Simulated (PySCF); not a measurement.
# NMR shielding calculation of C6H9NO2

System: C6H9NO2, SMILES CC(=O)OCCCC#N.
Method: GIAO PBE0/pcSseg-1 NMR shielding, non-relativistic, gas phase (PySCF 2.14.0).

The geometry comes from this level: GFN2-xTB. Figures and captions count atoms from 1; the log counts them from 0 in places.

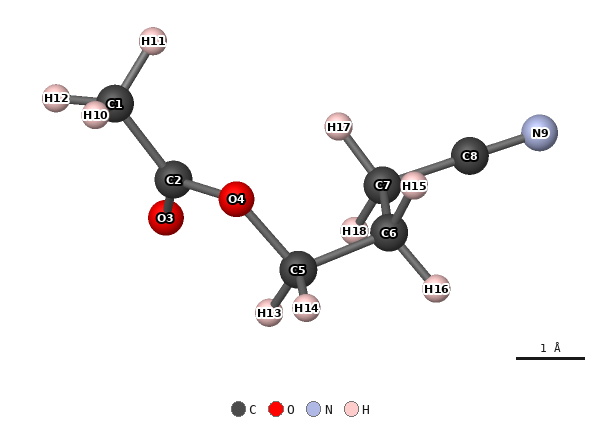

*The structure (ball-and-stick view, seen at a tilt; atoms are numbered from 1 in the order of the input).*

Bond lengths as drawn: C–C 1.44 to 1.53 Å, C–H 1.09 to 1.10 Å, C–N 1.14 Å and C–O 1.20 to 1.43 Å.

### Input
```
{"job": {"xc": "PBE0", "basis": "pcSseg-1", "kind": "nmr", "pop": false}, "charge": 0, "multiplicity": 1}
C      2.885680     0.210710     0.498099
C      1.533394    -0.431564     0.646881
O      0.998190    -0.694583     1.690474
O      0.990110    -0.671435    -0.554848
C     -0.301851    -1.274140    -0.595819
C     -1.392190    -0.244380    -0.883697
C     -1.563920     0.743703     0.276930
C     -2.651174     1.651384     0.016275
N     -3.515591     2.364785    -0.207286
H      3.463498    -0.314356    -0.257097
H      2.756481     1.240719     0.171596
H      3.402139     0.197753     1.452694
H     -0.487893    -1.775803     0.360154
H     -0.262024    -2.012564    -1.400480
H     -1.138599     0.300584    -1.795521
H     -2.329113    -0.778314    -1.052779
H     -0.652238     1.331127     0.419487
H     -1.769523     0.206014     1.207201
```

The first line tells a small driver script what to run in PySCF; the rest is the geometry in Å.

Machine: 1 CPU thread, shared host.

Launch command:
```bash
OMP_NUM_THREADS=1 python <driver script> task.json out
```

### Output
```
coarse grid: 15336 points
cycle   1  E = -438.4563157765  dE =  1.345e+00  |g| = 9.483e-01  |ddm| = 3.786e+00
cycle   2  E = -438.0415446973  dE =  4.148e-01  |g| = 1.753e+00  |ddm| = 1.863e+00
cycle   3  E = -438.6177597860  dE = -5.762e-01  |g| = 2.794e-01  |ddm| = 1.335e+00
cycle   4  E = -438.6319445669  dE = -1.418e-02  |g| = 9.002e-02  |ddm| = 2.233e-01
cycle   5  E = -438.6332582891  dE = -1.314e-03  |g| = 2.586e-02  |ddm| = 6.506e-02
cycle   6  E = -438.6333910011  dE = -1.327e-04  |g| = 8.397e-03  |ddm| = 2.061e-02
cycle   7  E = -438.6334020674  dE = -1.107e-05  |g| = 4.186e-03  |ddm| = 7.283e-03
cycle   8  E = -438.6334054696  dE = -3.402e-06  |g| = 6.618e-04  |ddm| = 2.938e-03
final grid: 149008 points
cycle   9  E = -438.7077622561  dE = -3.917e-05  |g| = 1.349e-02  |ddm| = 3.465e-02
cycle  10  E = -438.7077240583  dE =  3.820e-05  |g| = 1.990e-02  |ddm| = 1.992e-02
cycle  11  E = -438.7077965576  dE = -7.250e-05  |g| = 2.484e-03  |ddm| = 1.210e-02
cycle  12  E = -438.7077976628  dE = -1.105e-06  |g| = 5.950e-04  |ddm| = 1.777e-03
cycle  13  E = -438.7077977236  dE = -6.082e-08  |g| = 1.809e-04  |ddm| = 4.708e-04
cycle  14  E = -438.7077977294  dE = -5.820e-09  |g| = 7.647e-05  |ddm| = 1.698e-04
cycle  15  E = -438.7077977305  dE = -1.084e-09  |g| = 3.002e-05  |ddm| = 7.063e-05
cycle  16  E = -438.7077977307  dE = -1.779e-10  |g| = 6.302e-06  |ddm| = 2.143e-05
```

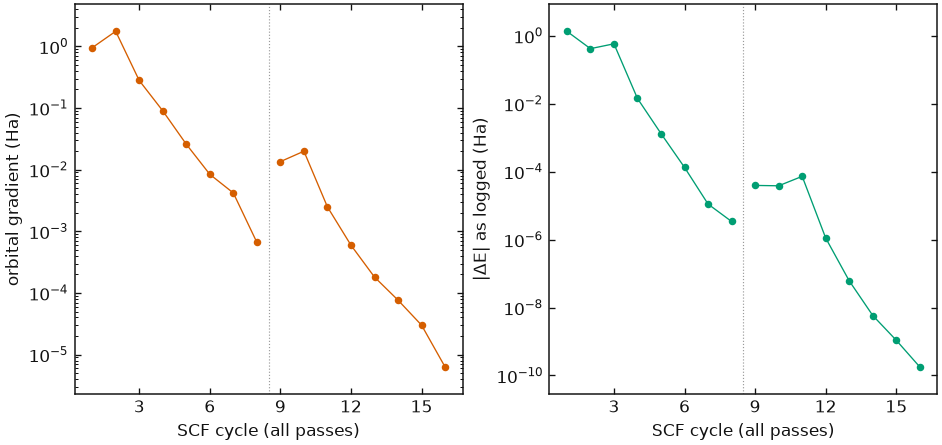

*Convergence of the self-consistent field: orbital gradient and size of the energy change against the SCF cycle. The dotted line marks the change from a coarse to the final integration grid.*

The first 8 cycles use a coarse grid, the final grid takes over at cycle 9, and the field converges after 16 cycles in all.

```
converged SCF energy = -438.7077977307

GIAO shielding tensors (ppm)
atom      isotropic    diamagn.    paramagn.     s11        s22        s33       span
  0 C      163.691     248.130     -84.439    141.666    155.571    193.835     52.169
  1 C        9.353     251.860    -242.507    -93.847     47.611     74.294    168.141
  2 O     -102.211     404.448    -506.660   -390.030   -216.670    300.066    690.096
  3 O      123.555     403.374    -279.819    -46.745    187.709    229.702    276.447
  4 C      122.814     247.012    -124.198     84.210    127.929    156.304     72.093
  5 C      153.455     249.814     -96.359    139.815    151.122    169.429     29.614
  6 C      170.915     248.280     -77.365    155.821    173.208    183.716     27.895
  7 C       62.976     258.046    -195.070    -55.845    -49.962    294.737    350.582
  8 N      -30.325     339.521    -369.845   -197.848   -195.101    301.976    499.825
  9 H       29.495      27.713       1.782     25.359     28.750     34.375      9.017
 10 H       29.426      29.406       0.020     25.927     28.508     33.844      7.917
 11 H       29.771      26.951       2.819     25.561     28.144     35.607     10.046
 12 H       26.511      31.871      -5.360     23.061     27.172     29.300      6.239
 13 H       27.889      29.971      -2.082     22.180     27.682     33.806     11.626
 14 H       29.664      31.763      -2.099     25.724     28.950     34.317      8.593
 15 H       29.998      30.507      -0.509     25.519     28.918     35.557     10.038
 16 H       29.613      32.356      -2.744     23.586     30.988     34.265     10.679
 17 H       29.454      29.703      -0.249     23.820     30.046     34.495     10.675
```

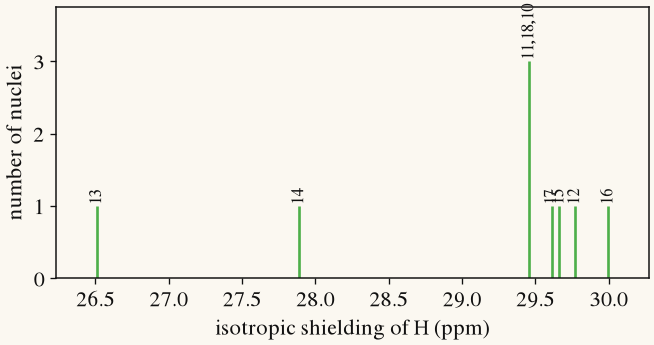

*Isotropic shieldings of the hydrogen nuclei in this fixed geometry, labelled by atom number; shielding grows to the right, so chemical shift grows to the left.*

The least shielded is H13 (26.5 ppm), the most shielded H16 (30.0 ppm).

### Key numbers

```json
{"quantity": "outcome", "value": "converged"}
{"quantity": "total energy", "value": "−438.707798 hartree"}
{"quantity": "HOMO", "value": "−8.40 eV"}
{"quantity": "LUMO", "value": "−0.03 eV"}
{"quantity": "dipole moment", "value": "4.34 D"}
{"quantity": "isotropic shielding, C", "value": "9.4 to 170.9 ppm"}
{"quantity": "isotropic shielding, O", "value": "−102.2 to 123.6 ppm"}
{"quantity": "isotropic shielding, N", "value": "−30.3 ppm"}
{"quantity": "isotropic shielding, H", "value": "26.5 to 30.0 ppm"}
{"quantity": "wall time", "value": "38 s"}
{"quantity": "peak memory", "value": "0.97 GiB"}
```

Hardware: one thread of Arm Neoverse V1. The machine was shared with other jobs.
